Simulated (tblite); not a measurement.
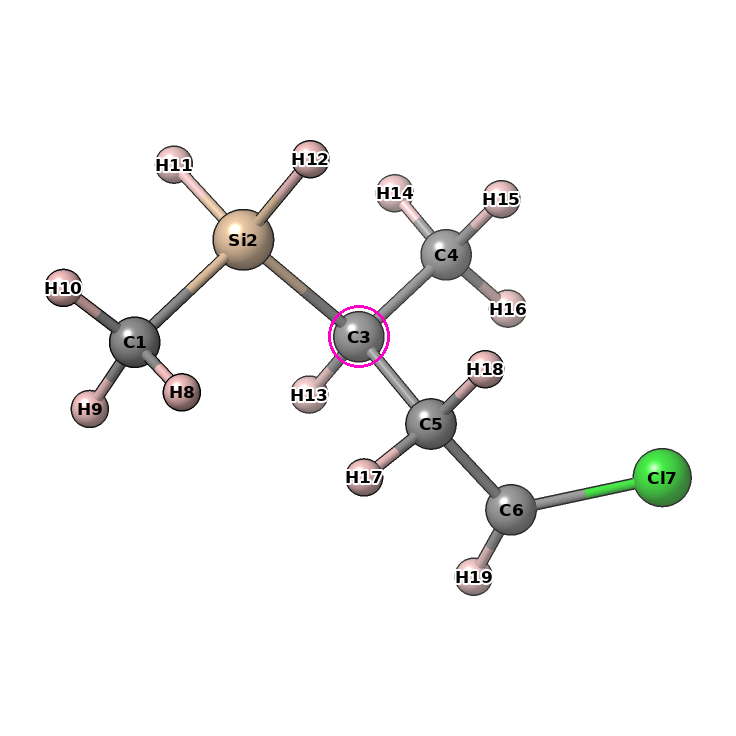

Atoms fade into the background with distance from the viewer. Circles mark the stereogenic atoms. State: neutral, doublet. The geometry was computed by an optimisation with GFN2-xTB. A GFN2-xTB frequency run at this geometry shows a minimum.

> Give the R/S and E/Z labels.

C3: S (priorities Si2 > C5 > C4 > H13).

> Give a SMILES with the stereochemistry.

C[SiH2][C@@H](C)C[CH]Cl

Run time: the GFN2-xTB harmonic vibrations run behind this (19 atoms in its input) took 0.8 s on one thread of Arm Neoverse V1, with a peak memory of 0.18 GiB. The host was shared, so the time is rough.
